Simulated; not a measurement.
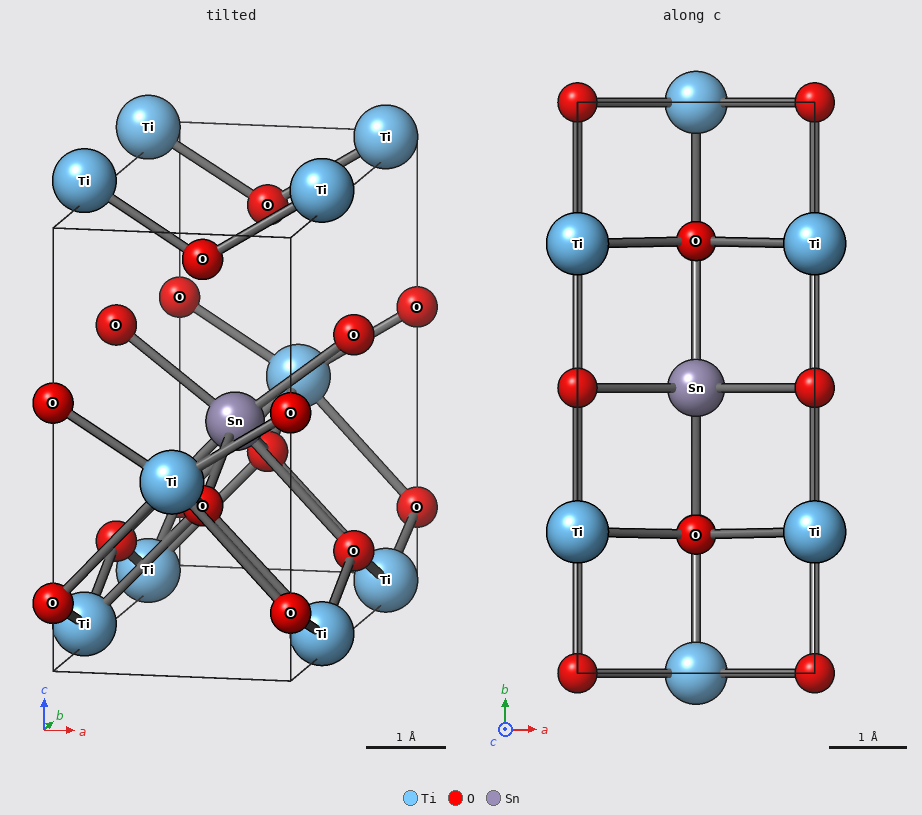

An orthographic ball-and-stick view of the structure, slightly off an axis and along the c axis. Atoms at the boundary of the conventional unit cell (the box) are drawn once for each face, edge or corner they touch.

Ti₃SnO₈, space group Pmm2 (No. 25), a = 3.107 Å, b = 7.478 Å, c = 5.761 Å, α = 90.00°, β = 90.00°, γ = 90.00°. Starting structure: a structure type filled with these elements by a generator (whether the compound takes this form wasn't checked). Earlier steps of the study, as a rule a relaxation of our own, may have changed the cell and positions, so they can lie some per cent off the listed ones. It went into a calculation with the program.

This one geometry was computed with an electronic-structure code (DFT, plane waves, PAW) at five levels of theory: HSE06, PBE0, PBE with spin-orbit coupling, PBE and r2SCAN. It was relaxed beforehand with r2SCAN.

Which level gives the highest pressure at this volume, and what does that say about its equilibrium volume?

Answer. Highest: PBE with spin-orbit coupling (5.7 GPa) and PBE (5.7 GPa), which points to the largest equilibrium volume. Lowest, with the smallest volume: HSE06 (-2.3 GPa) and PBE0 (-2.4 GPa). Levels within 0.5 GPa of each other can't be told apart.

How does the band gap change with the level of theory?

Answer. PBE with spin-orbit coupling: a gap of 2.77 eV, indirect; PBE: a gap of 2.78 eV, indirect; r2SCAN: a gap of 3.13 eV, indirect; HSE06: a gap of 4.38 eV, indirect; PBE0: a gap of 5.14 eV, indirect.

Collect the results in a table.

Answer.
| level | cutoff (eV) | k-mesh of the run's cell | gap (eV) | pressure (GPa) |
| --- | --- | --- | --- | --- |
| HSE06 | 420 | 6×2×4 | 4.38 | -2.3 |
| PBE0 | 420 | 6×2×4 | 5.14 | -2.4 |
| PBE with spin-orbit coupling | 420 | 8×4×4 | 2.77 | 5.7 |
| PBE | 420 | 8×4×4 | 2.78 | 5.7 |
| r2SCAN | 500 | 8×4×4 | 3.13 | 0.0 |

Gaps are taken on the k-mesh or band path of each run.

Time and hardware: 5 timed runs behind this (inputs of 12 atoms) took 12 to 94 s of wall time each (median 15 s), on one NVIDIA H100 GPU, with 2 threads of AMD EPYC 7R13 (Zen 3). Among them: PBE band structure, 12 s; r2SCAN single point, 15 s; PBE0 single point, 86 s; HSE06 single point, 94 s. The times give a sense of scale, and aren't a controlled comparison. The hosts were shared, so the times are rough. The program was a development build.
